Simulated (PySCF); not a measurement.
## Electronic structure of C$_{2}$H$_{7}$BrGeSi in real space

```xyz
12

C    -1.6805   -1.0223   -0.3946
C    -1.5732    0.0975    0.3009
Si    0.0304    1.0722    0.4010
Ge    1.8631   -0.1481   -0.3726
Br    0.3442    1.5365    2.5659
H    -0.8400   -1.4291   -0.9427
H    -2.5969   -1.5883   -0.4543
H    -2.4335    0.4700    0.8429
H    -0.1167    2.3932   -0.2114
H     1.8456   -1.5997   -0.0072
H     3.1870    0.3481    0.1131
H     1.9717   -0.1306   -1.8669
```

Geometry: GFN2-xTB.

Level of theory: PySCF 2.14.0, CAM-B3LYP/def2-SVPD, SCF density, gas phase.

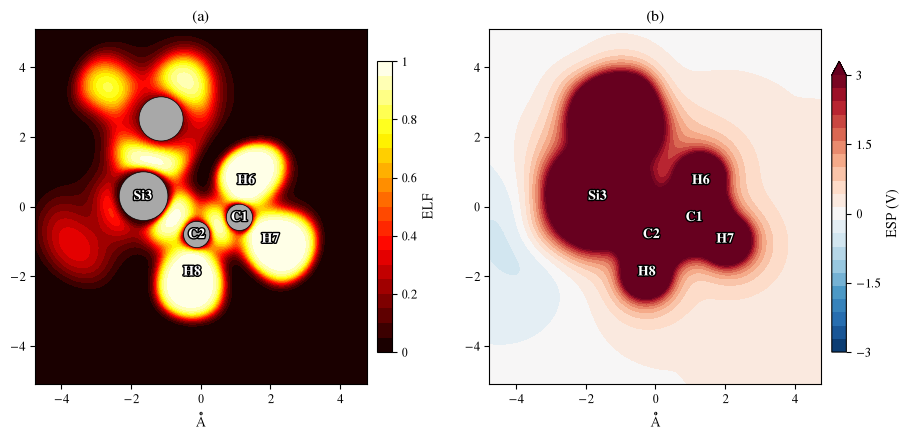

Figure 1. (a) ELF; (b) molecular electrostatic potential on the plane of atoms C2, C1 and H7. Grey discs cover the atomic cores in the ELF map.

Describe what can be read from this map.

Atoms in the plane: C, Si and H. C–C (1.32 Å): the ELF peaks at about 0.95 between the atoms: a multiple bond. C–Si (1.88 Å): the ELF peaks at about 1 between the atoms: a covalent bond. C–H (1.08 Å): the ELF climbs to about 1 towards the hydrogen, as it does in any bond to H: a covalent bond by its length. In this plane, outside the dense part of the molecule, the potential is most negative (−0.5 V) near Br5, which lies off the plane.

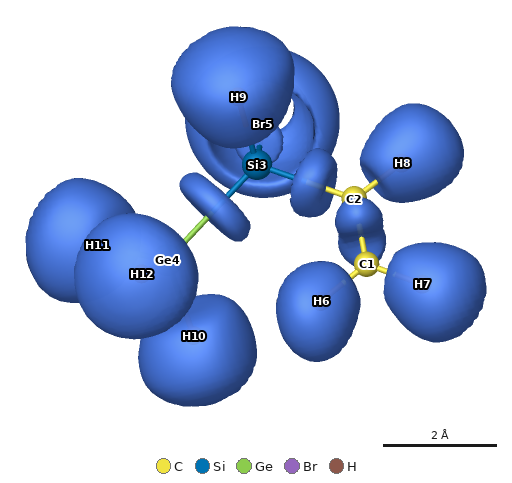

Figure 2. Isosurface of the ELF at 0.8 (blue), seen at a tilt. Core shells and regions of very low density are left out.

What do the ELF domains correspond to?

At this value the surface marks out one region between bonded Br–Si atoms (shared pairs), one region between bonded C–C atoms (shared pairs), one region between bonded C–Si atoms (shared pairs), one region between bonded Ge–Si atoms (shared pairs), seven regions around hydrogen nuclei and one ring or bowl of non-bonding electrons around Br.

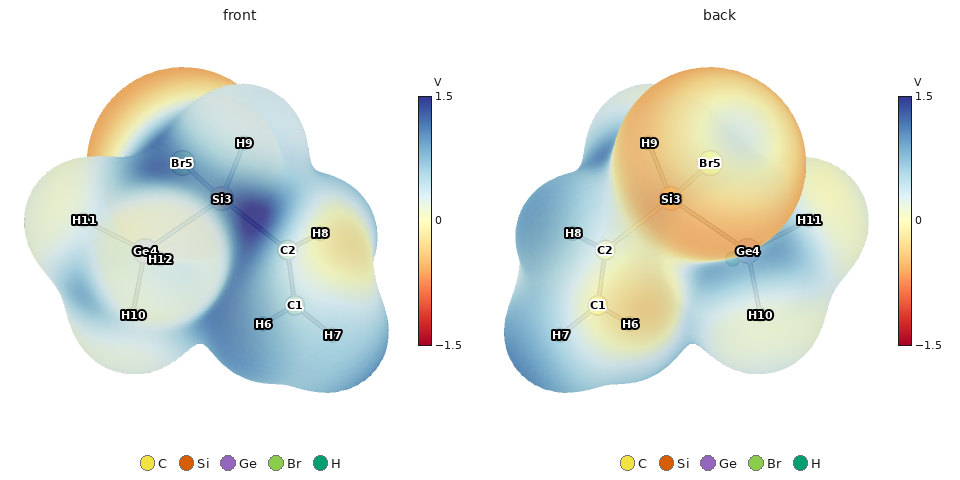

Figure 3. The electrostatic potential painted on the density surface at 0.002 e/bohr³, seen from the front and from behind; the colour scale runs from red (negative) to blue (positive).

Where is the surface potential most negative and most positive?

The most negative region (about −0.6 V) lies over Br5, the most positive (about +1.4 V) over Si3. Br5 shows a σ-hole: about +0.2 V at the tip opposite its bond, against about −0.5 V on its flanks.

What dipole moment does the calculation give?

Its dipole moment is 2.05 D.

Run time: the TDDFT CAM-B3LYP/def2-SVPD run behind this (12 atoms in its input) needed 55 s (wall time) on one thread of Arm Neoverse V1, with a peak memory of 0.93 GiB. The host was shared with other jobs.
